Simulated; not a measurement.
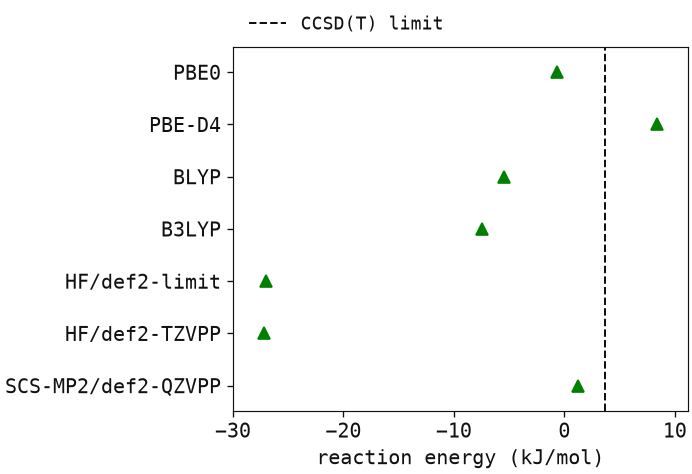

Electronic reaction energy of CH₆AlBO (OB[CH2][AlH2]) + H₂ ([H][H]) → CH₅BO (CBO) + AlH₃ ([AlH3]) (SMILES in brackets) at several levels (functionals in def2-TZVPP unless a basis is named), isolated molecules at PBE0-D4 triple-zeta geometries, minima by their frequencies, no zero-point or thermal terms. The line is frozen-core CCSD(T) at the basis limit (MP2 extrapolated from triple and quadruple zeta, plus CCSD(T) less MP2 in a smaller set). No dispersion term is added to PBE0, BLYP and B3LYP. The distance of SCS-MP2/def2-QZVPP to the limit includes basis error.

Which level comes closest to the line (CCSD(T) limit), and which misses most?

Closest SCS-MP2/def2-QZVPP (1.2 kJ/mol), against 3.6 kJ/mol; farthest HF/def2-TZVPP (−27.2 kJ/mol).

Give the values.

```csv
level,kJ/mol,less CCSD(T) limit
PBE0,−0.6,−4.3
PBE-D4,8.3,4.7
BLYP,−5.5,−9.1
B3LYP,−7.5,−11.1
HF/def2-limit,−27.0,−30.7
HF/def2-TZVPP,−27.2,−30.8
SCS-MP2/def2-QZVPP,1.2,−2.4
CCSD(T) limit,3.6,0.0
```

Caveats: one conformer of each flexible molecule.
